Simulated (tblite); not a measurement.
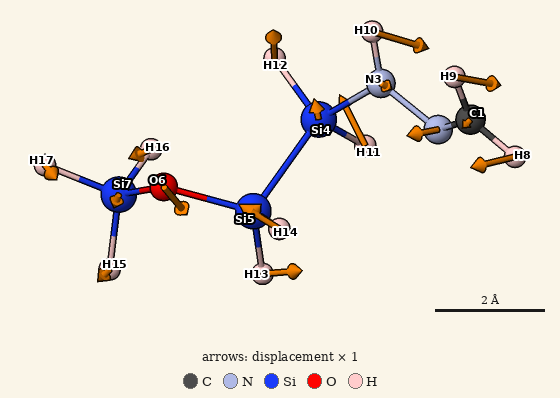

A relaxation of CH10N2OSi3. The starting structure is drawn; orange arrows show the displacements, at their true length. The two geometries are superimposed by the best rigid fit.

A ball-and-stick model, seen at a tilt.

Level of theory: GFN2-xTB geometry optimisation, gas phase (tblite). 

**Describe the change and its energy.**

An H atom moves most after the best rigid fit: 1.31 Å. By element the largest moves are H 1.31 Å, O 1.09 Å, N 0.76 Å, Si 0.43 Å, C 0.24 Å. Among the contacts that change: Si–Si 2.854 → 3.226 Å, O–Si 1.698 → 1.613 Å, Si–Si 2.211 → 2.295 Å, O–Si 1.709 → 1.630 Å. Among the angles between lasting bonds that change: Si–O–Si 113.8° → 168.2°, Si–Si–H 108.9° → 119.0°, N–N–H 125.2° → 116.2°. Groups turn about N–Si by about 75°, Si–Si by about 65°, N–N by about 20°. After 187 geometry steps the energy has fallen by 108.7 kJ/mol. Cost: 2.5 s on 1 thread of Arm Neoverse N1, on a shared host.
